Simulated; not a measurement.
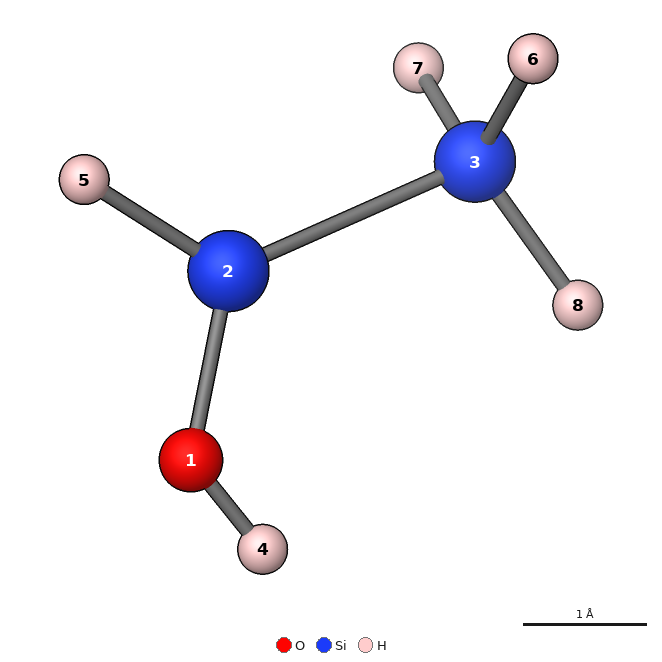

Atoms carry their numbers in the input. The species has charge +1 and is a spin singlet. Computed geometry: PBE0-D4/def2-TZVP optimisation. No frequency run is at hand to confirm it as a minimum.

### How are the neighbours of atom 3 arranged?

Si3 has 4 neighbours (Si2 at 2.37, H6 at 1.48, H7 at 1.48, H8 at 1.48 Å); the arrangement is tetrahedral.

### What is the geometry at Si2?

Si2 has 3 neighbours (O1 at 1.59, Si3 at 2.37, H5 at 1.48 Å); the arrangement is trigonal planar.

### Describe the coordination of atom 1.

O1 has 2 neighbours (Si2 at 1.59, H4 at 0.96 Å); the arrangement is bent.

Time and hardware: the PBE0-D4/def2-TZVP run behind this (8 atoms in its input) needed 27 s on 2 threads of Arm Neoverse N1. The host was shared, and the program was a development build.
